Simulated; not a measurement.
# Geometry relaxation, with input and output: WH₃SOF₅

- system: WH₃SOF₅
- method: RKS PBE/def2-SVP

The input holds or restrains some coordinates. It belongs to a series of runs on one base structure; here: pulled along the bonds that form and break, towards end A. Figures and captions count atoms from 1; the log counts them from 0 in places.

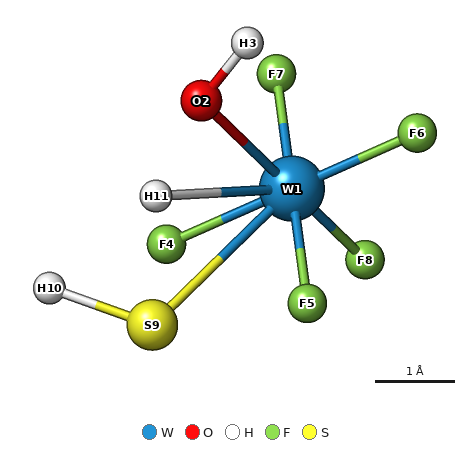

Figure 1. The input geometry (ball-and-stick view, seen at a tilt; atoms are numbered from 1 in the order of the input). Sticks mark near contacts. Bond lengths as drawn: F–W 1.85 Å, H–O 1.01 Å, H–S 1.40 Å, H–W 2.46 Å, O–W 2.29 Å and S–W 2.72 Å.

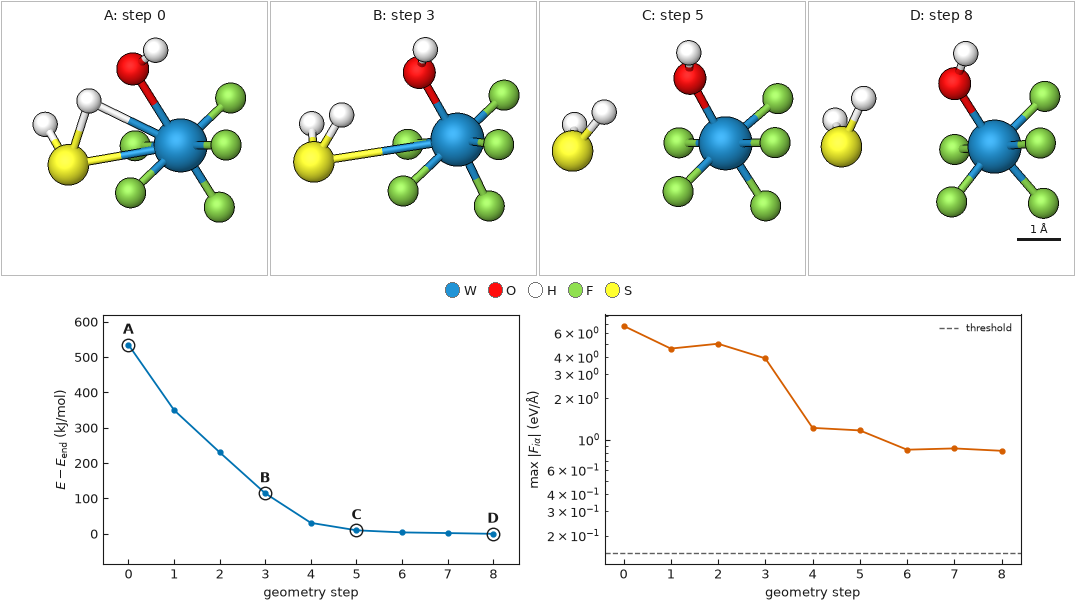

Figure 2. Frames of the restrained relaxation (ball-and-stick view, seen at a tilt) above the curves, on which the letters mark them (the first geometry is step 0 here and step 1 in the log).

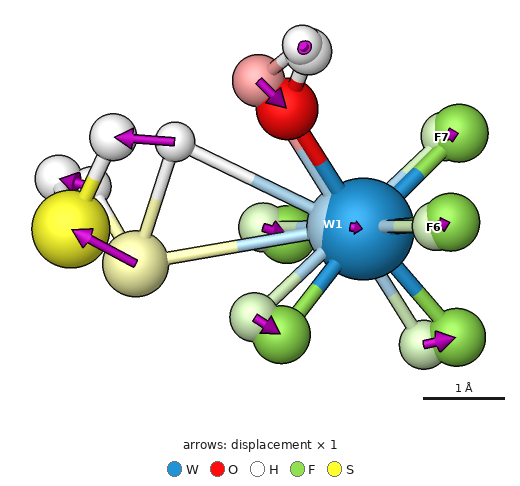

Figure 3. Start (faint) and end (solid) with the displacements as pink arrows, at true length (ball-and-stick view, seen at a tilt). The two geometries are laid on each other by the best rigid fit. The largest move after the best rigid fit is that of S9, 0.93 Å. Largest moves by element: S 0.93 Å, H 0.77 Å, O 0.50 Å, F 0.43 Å, W 0.17 Å. Among the contacts that change: W1–S9 2.720 → 3.639 Å, W1–H11 2.456 → 3.341 Å, W1–O2 2.290 → 1.913 Å, S9–H11 1.745 → 1.381 Å. Bonds break: W1–S9 (2.72 → 3.64 Å). Among the angles that change: W1–O2–H3 109.5° → 132.7°, H10–S9–H11 76.3° → 91.3°, O2–W1–F8 180.0° → 170.8°. After 8 geometry steps the energy has fallen by 535.1 kJ/mol. Largest force component: 6.7 eV/Å at the start, 0.83 eV/Å at the end. (Atoms are counted from 1 in the order of the input.)

These pictures come from the run below.

**Input file**
```yaml
crystal:
  periodic: [false, false, false]
  atoms:
    - { symbol: W, position_ang: [0.0, 0.0, 0.0] }
    - { symbol: O, position_ang: [0.0, 0.0, 2.29] }
    - { symbol: H, position_ang: [-0.9095, -0.2814, 2.6271] }
    - { symbol: F, position_ang: [1.85, 0.0, 0.0] }
    - { symbol: F, position_ang: [0.0, 1.85, 0.0] }
    - { symbol: F, position_ang: [-1.85, 0.0, 0.0] }
    - { symbol: F, position_ang: [0.0, -1.85, 0.0] }
    - { symbol: F, position_ang: [0.0, 0.0, -1.85] }
    - { symbol: S, position_ang: [1.7875, 1.8621, 0.8577] }
    - { symbol: H, position_ang: [2.8002, 1.2341, 1.5926] }
    - { symbol: H, position_ang: [0.9172, 0.9554, 2.0687] }
basis:
  gaussian: { orbitals: def2-SVP }
hamiltonian:
  xc: pbe
relax:
  f_tol: 0.15
  max_steps: 25
  restrain:
    - { distance: [0, 8], at: 3.62, k: 30.0 }
    - { distance: [10, 1], at: 2.21, k: 30.0 }
    - { distance: [0, 1], at: 1.94, k: 30.0 }
    - { distance: [10, 8], at: 1.4, k: 30.0 }
```

Launched with:
```bash
dft run input.yaml --threads 4 --pin off --max-ram 5120MiB --backend cpu --events-out ev --progress --plain --runs-dir out
```

**Log**
```
The last accepted step is kept in [file] (removed where the run ends without a failure and the disk answers)
Engine: dft, aarch64-unknown-linux-gnu
Functional definition: PBE
  parameter kappa = 0.804
  parameter beta = 0.06672455060314922
  exchange = pbe_x(kappa = kappa, mu = beta*pi^2/3)
  correlation = pbe_c(beta = beta)
1569 factors; their error is unknown
mean field evaluation 1: about -28290.9186 eV, gradient 9.8e1 eV
mean field evaluation 2: about -27938.4179 eV, gradient 3.5e2 eV
mean field evaluation 4: about -28289.6877 eV, gradient 8.3e1 eV
mean field evaluation 8: about -28309.5834 eV, gradient 3.8e-1 eV
mean field evaluation 16: about -28302.3589 eV, gradient 3.8e1 eV
mean field evaluation 32: about -28309.2284 eV, gradient 9.6e0 eV
mean field -28309.58500586 eV, -1040.3580600395 hartree, gradient 3.9e-5 eV, S^2 0.000000; 3 other end points of the search recorded, 0 dependent functions left out
the calculation of the forces begins
reference -28309.58507404 eV, -1040.3580625452 hartree; 43, 43 occupied and 106, 106 virtual orbitals, 1569 factors
relax step   1: F+E_penalty+E_count = -28309.58500586 eV  Δ(F+E_penalty+E_count) = +0.000e0 eV  max|allowed force component| = 6.746e0 eV/Å  E_restraint = 27.05823352 eV  max|allowed force component, restraints' pulls added| = 2.482e1 eV/Å  Δτ_max = 0.0000 Å  (146 SCF iters, accepted)
  distance W 0 - S 8 = 2.7200 Å
  distance H 10 - O 1 = 1.3428 Å
  distance W 0 - O 1 = 2.2900 Å
  distance H 10 - S 8 = 1.7453 Å
these checks for a lower state are left out or cut short: starts, cluster_reference, orbital_swaps, neighbouring_geometries, increment
1569 factors; their error is unknown
mean field -28311.50171840 eV, -1040.4284979261 hartree, gradient 5.3e-5 eV, S^2 0.000000; 0 other end points of the search recorded, 0 dependent functions left out
[... from here on the field's lines of each further geometry are left out, up to the last ...]
relax step   2: F+E_penalty+E_count = -28311.50171840 eV  Δ(F+E_penalty+E_count) = -1.917e0 eV  max|allowed force component| = 4.607e0 eV/Å  E_restraint = 12.20841776 eV  max|allowed force component, restraints' pulls added| = 1.772e1 eV/Å  Δτ_max = 0.1949 Å  (57 SCF iters, accepted)
relax step   3: F+E_penalty+E_count = -28312.73955106 eV  Δ(F+E_penalty+E_count) = -1.238e0 eV  max|allowed force component| = 4.997e0 eV/Å  E_restraint = 3.71933176 eV  max|allowed force component, restraints' pulls added| = 8.883e0 eV/Å  Δτ_max = 0.1948 Å  (76 SCF iters, accepted)
relax step   4: F+E_penalty+E_count = -28313.94344943 eV  Δ(F+E_penalty+E_count) = -1.204e0 eV  max|allowed force component| = 3.911e0 eV/Å  E_restraint = 0.44850660 eV  max|allowed force component, restraints' pulls added| = 3.474e0 eV/Å  Δτ_max = 0.1949 Å  (46 SCF iters, accepted)
relax step   5: F+E_penalty+E_count = -28314.80927637 eV  Δ(F+E_penalty+E_count) = -8.658e-1 eV  max|allowed force component| = 1.218e0 eV/Å  E_restraint = 0.00934843 eV  max|allowed force component, restraints' pulls added| = 1.162e0 eV/Å  Δτ_max = 0.1947 Å  (49 SCF iters, accepted)
relax step   6: F+E_penalty+E_count = -28315.02764936 eV  Δ(F+E_penalty+E_count) = -2.184e-1 eV  max|allowed force component| = 1.168e0 eV/Å  E_restraint = 0.03365896 eV  max|allowed force component, restraints' pulls added| = 8.827e-1 eV/Å  Δτ_max = 0.1745 Å  (45 SCF iters, accepted)
relax step   7: F+E_penalty+E_count = -28315.08910076 eV  Δ(F+E_penalty+E_count) = -6.145e-2 eV  max|allowed force component| = 8.448e-1 eV/Å  E_restraint = 0.03430771 eV  max|allowed force component, restraints' pulls added| = 3.277e-1 eV/Å  Δτ_max = 0.1528 Å  (39 SCF iters, accepted)
relax step   8: F+E_penalty+E_count = -28315.10884445 eV  Δ(F+E_penalty+E_count) = -1.974e-2 eV  max|allowed force component| = 8.631e-1 eV/Å  E_restraint = 0.02525065 eV  max|allowed force component, restraints' pulls added| = 1.700e-1 eV/Å  Δτ_max = 0.1128 Å  (39 SCF iters, accepted)
the calculation of the forces begins
reference -28315.13122490 eV, -1040.5618798298 hartree; 43, 43 occupied and 106, 106 virtual orbitals, 1569 factors
relax step   9: F+E_penalty+E_count = -28315.13115491 eV  Δ(F+E_penalty+E_count) = -2.231e-2 eV  max|allowed force component| = 8.293e-1 eV/Å  E_restraint = 0.02120630 eV  max|allowed force component, restraints' pulls added| = 1.139e-1 eV/Å  Δτ_max = 0.1498 Å  (37 SCF iters, accepted)
  distance W 0 - S 8 = 3.6390 Å
  distance H 10 - O 1 = 2.2110 Å
  distance W 0 - O 1 = 1.9134 Å
  distance H 10 - S 8 = 1.3814 Å
1569 factors; their error is unknown
mean field evaluation 128: about -28315.1311 eV, gradient 1.2e-1 eV
mean field -28315.13115491 eV, -1040.5618772577 hartree, gradient 1.2e-5 eV, S^2 0.000000; 4 other end points of the search recorded, 0 dependent functions left out
the calculation of the forces begins
reference -28315.13122490 eV, -1040.5618798298 hartree; 43, 43 occupied and 106, 106 virtual orbitals, 1569 factors
Total energy: -28315.13122490 eV, -1040.5618798298 hartree
Atom 0 at    -0.121810    -0.092295    -0.083939 Å, force    -0.392833    -0.217677     0.644521 eV/Å
Atom 1 at    -0.154648    -0.018761     1.827777 Å, force    -0.008891    -0.023732    -0.829279 eV/Å
Atom 2 at    -0.800121    -0.326134     2.489398 Å, force    -0.062489    -0.047856     0.038667 eV/Å
Atom 3 at     1.726982    -0.186197    -0.243892 Å, force     0.069692    -0.041406    -0.075075 eV/Å
Atom 4 at    -0.205758     1.746759    -0.359652 Å, force     0.015895     0.015841    -0.011688 eV/Å
Atom 5 at    -1.999877    -0.131706    -0.002022 Å, force    -0.020410     0.000267     0.018785 eV/Å
Atom 6 at    -0.153325    -1.965625     0.014967 Å, force     0.012823    -0.068458    -0.014616 eV/Å
Atom 7 at    -0.343796    -0.318894    -1.924360 Å, force     0.019860    -0.015777    -0.047010 eV/Å
Atom 8 at     2.118209     2.218614     1.614427 Å, force     0.036986     0.061573     0.580421 eV/Å
Atom 9 at     3.178966     1.380840     1.773470 Å, force     0.008023     0.006140    -0.010375 eV/Å
Atom 10 at     1.350578     1.463600     2.479926 Å, force     0.321344     0.331086    -0.294352 eV/Å
Dipole moment:     0.007927    -0.141843     0.706200 e Å
```

**Trajectory as extended XYZ (Å, eV, eV/Å), 9 frames, from step=1 to step=9**
```
11
Properties=species:S:1:pos:R:3:forces:R:3 step=1 energy=-28309.58501
W     0.0000    0.0000    0.0000   -0.8949  -1.6157   2.9144
O     0.0000    0.0000    2.2900   -0.6340  -0.5065  -2.5262
H    -0.9095   -0.2814    2.6271    1.2503   0.7303   0.0450
F     1.8500    0.0000    0.0000    2.0166  -4.7767  -3.0054
F     0.0000    1.8500    0.0000   -4.2067   2.4623  -2.9130
F    -1.8500    0.0000    0.0000   -0.8041   0.1382   0.3377
F     0.0000   -1.8500    0.0000    0.0811  -0.9942   0.1595
F     0.0000    0.0000   -1.8500    0.0865   0.1778  -0.6280
S     1.7875    1.8621    0.8577    3.2625   2.9840   6.7464
H     2.8002    1.2341    1.5926    0.3834   0.4704  -0.4425
H     0.9172    0.9554    2.0687   -0.5406   0.9301  -0.6879
11
Properties=species:S:1:pos:R:3:forces:R:3 step=2 energy=-28311.50172
W    -0.0816   -0.0887    0.0275    3.5256   3.2913   1.5983
O    -0.0736   -0.0882    2.2047    0.1867  -0.0525  -3.1184
H    -0.9229   -0.2852    2.6360   -0.2309   0.0052   0.2978
F     1.8431   -0.0257   -0.0165   -1.1874  -2.4847  -1.1294
F    -0.0163    1.8469   -0.0132   -2.2859  -0.9307  -1.2402
F    -1.8799   -0.0023    0.0039   -2.4773  -0.1698   0.1224
F    -0.0028   -1.8835    0.0017   -0.1997  -2.7207  -0.1031
F    -0.0015   -0.0005   -1.8470   -0.3156  -0.2282   0.3007
S     1.8774    1.9780    0.9860    1.1415   1.2931   4.6071
H     2.8222    1.2322    1.6009    1.0871   0.2039   0.0540
H     1.0313    1.0872    2.0021    0.7557   1.7932  -1.3894
11
Properties=species:S:1:pos:R:3:forces:R:3 step=3 energy=-28312.73955
W    -0.1313   -0.1452    0.0418    4.8816   4.9973   1.0037
O    -0.1485   -0.1804    2.1115    0.7479   0.1212  -3.4145
H    -0.9409   -0.2916    2.6416   -0.7126  -0.0059   0.5142
F     1.8134   -0.0420   -0.0162   -2.1178  -1.2868  -0.0883
F    -0.0316    1.8194   -0.0155   -1.3763  -1.9853  -0.3553
F    -1.9148   -0.0070    0.0031   -3.0526  -0.3349  -0.1141
F    -0.0079   -1.9222   -0.0026   -0.3023  -3.4510  -0.2727
F    -0.0094   -0.0072   -1.8397   -0.5653  -0.4223   0.6673
S     1.9668    2.0832    1.0918    0.3970   0.9579   2.8501
H     2.8440    1.2309    1.6055    1.5668  -0.1642   0.1989
H     1.1557    1.2325    1.9649    0.5335   1.5739  -0.9895
11
Properties=species:S:1:pos:R:3:forces:R:3 step=4 energy=-28313.94345
W    -0.1569   -0.1752    0.0378    3.7573   3.9108   0.5963
O    -0.1951   -0.2425    1.9958   -0.4910   0.1517  -1.2587
H    -0.9430   -0.2845    2.6397    0.4941   0.1021  -0.3417
F     1.7622   -0.0539    0.0017   -1.4886  -0.8770   0.1356
F    -0.0513    1.7692   -0.0085   -0.9770  -1.7092  -0.0426
F    -1.9673   -0.0236   -0.0056   -1.9273  -0.3261  -0.1665
F    -0.0219   -1.9815   -0.0142   -0.2768  -2.1274  -0.3780
F    -0.0310   -0.0234   -1.8320   -0.5775  -0.4666   0.2312
S     2.0697    2.2020    1.2072    0.2023   0.2688   1.6907
H     2.8944    1.2269    1.6072    1.2401  -0.0487  -0.0592
H     1.2357    1.3566    1.9569    0.0445   1.1217  -0.4069
11
Properties=species:S:1:pos:R:3:forces:R:3 step=5 energy=-28314.80928
W    -0.1430   -0.1669    0.0147    1.1191   1.2184   0.3942
O    -0.2107   -0.2270    1.9296   -0.6048   0.0617  -0.3909
H    -0.9176   -0.2637    2.6218    0.5566   0.0552  -0.4715
F     1.7346   -0.1186    0.0156   -0.4698  -0.3019   0.0592
F    -0.1151    1.7246   -0.0074   -0.3196  -0.6810  -0.0765
F    -1.9998   -0.0622   -0.0279   -0.4831  -0.3516  -0.0835
F    -0.0557   -2.0207   -0.0611   -0.2907  -0.5201  -0.2168
F    -0.0904   -0.0753   -1.8541   -0.3350  -0.2399   0.0719
S     2.1521    2.2793    1.3657    0.2308  -0.3796   1.0553
H     3.0161    1.2414    1.5843    0.2510   0.3596  -0.1305
H     1.2249    1.4594    2.0047    0.3456   0.7792  -0.2110
11
Properties=species:S:1:pos:R:3:forces:R:3 step=6 energy=-28315.02765
W    -0.1214   -0.1292   -0.0267   -0.8636  -0.7562   0.6585
O    -0.2356   -0.1598    1.8804    0.3190   0.0907  -1.1676
H    -0.8336   -0.1548    2.6405   -0.2402  -0.0539   0.1859
F     1.7353   -0.1204    0.0037    0.0602  -0.2089  -0.1852
F    -0.2240    1.7297   -0.0623   -0.0190   0.0608  -0.1654
F    -2.0011   -0.2123   -0.0773    0.1020  -0.0042   0.0137
F    -0.0960   -2.0059   -0.1095    0.0376   0.1110   0.0276
F    -0.1766   -0.1408   -1.8940    0.0521   0.1296   0.1150
S     2.2051    2.2157    1.5194   -0.1115   1.0074   0.3892
H     3.1386    1.2514    1.5833    0.1244  -0.4210   0.1737
H     1.2046    1.4966    2.1285    0.5388   0.0448  -0.0455
11
Properties=species:S:1:pos:R:3:forces:R:3 step=7 energy=-28315.08910
W    -0.1335   -0.1428   -0.0397   -0.2206  -0.1985   0.6336
O    -0.1940   -0.1260    1.8685   -0.0479  -0.0503  -0.8448
H    -0.8271   -0.2004    2.6029   -0.0636  -0.0262   0.0313
F     1.7279   -0.1928   -0.0411   -0.0641  -0.1021  -0.0976
F    -0.1761    1.7188   -0.1290   -0.1046  -0.0496  -0.1043
F    -2.0103   -0.1752   -0.0637   -0.0025  -0.0460   0.0594
F    -0.1489   -2.0159   -0.0962   -0.0290  -0.0313  -0.0120
F    -0.1938   -0.1517   -1.9026   -0.0256  -0.0357  -0.0922
S     2.1361    2.2516    1.5150    0.2112   0.3398   0.5339
H     3.1333    1.3347    1.6143    0.0382  -0.0277   0.0504
H     1.2819    1.4701    2.2577    0.3084   0.2277  -0.1578
11
Properties=species:S:1:pos:R:3:forces:R:3 step=8 energy=-28315.10884
W    -0.1316   -0.1311   -0.0620   -0.2970  -0.2806   0.7154
O    -0.1720   -0.0934    1.8493   -0.0280  -0.0327  -0.8631
H    -0.8147   -0.2338    2.5672   -0.0440  -0.0353  -0.0024
F     1.7246   -0.1998   -0.1364   -0.0001  -0.0941  -0.0539
F    -0.1760    1.7238   -0.2147   -0.0903   0.0138  -0.0606
F    -2.0102   -0.1654   -0.0272    0.0223  -0.0095   0.0064
F    -0.1603   -2.0067   -0.0662   -0.0038  -0.0006  -0.0289
F    -0.2595   -0.2061   -1.9208   -0.0510  -0.0497  -0.0807
S     2.1292    2.2336    1.5381    0.1104   0.2528   0.5681
H     3.1638    1.3715    1.7165    0.0384  -0.0360   0.0402
H     1.3021    1.4776    2.3424    0.3433   0.2720  -0.2404
11
Properties=species:S:1:pos:R:3:forces:R:3 step=9 energy=-28315.13115
W    -0.1218   -0.0923   -0.0839   -0.3928  -0.2177   0.6445
O    -0.1546   -0.0188    1.8278   -0.0089  -0.0237  -0.8293
H    -0.8001   -0.3261    2.4894   -0.0625  -0.0479   0.0387
F     1.7270   -0.1862   -0.2439    0.0697  -0.0414  -0.0751
F    -0.2058    1.7468   -0.3597    0.0159   0.0158  -0.0117
F    -1.9999   -0.1317   -0.0020   -0.0204   0.0003   0.0188
F    -0.1533   -1.9656    0.0150    0.0128  -0.0685  -0.0146
F    -0.3438   -0.3189   -1.9244    0.0199  -0.0158  -0.0470
S     2.1182    2.2186    1.6144    0.0370   0.0616   0.5804
H     3.1790    1.3808    1.7735    0.0080   0.0061  -0.0104
H     1.3506    1.4636    2.4799    0.3213   0.3311  -0.2944
```

**Results in brief**

```csv
quantity,value
outcome,converged under the restraints of the input
total energy,−28315.1312 eV
mean-field energy,−28315.1312 eV
"largest force (length of the vector) at the end, held atoms and coordinates included",0.830 eV/Å
hardware,"4 threads of Arm Neoverse V1, 24 GiB of memory available, shared host"
wall time,33 s (CPU time 2 min)
peak memory,0.23 GiB
```
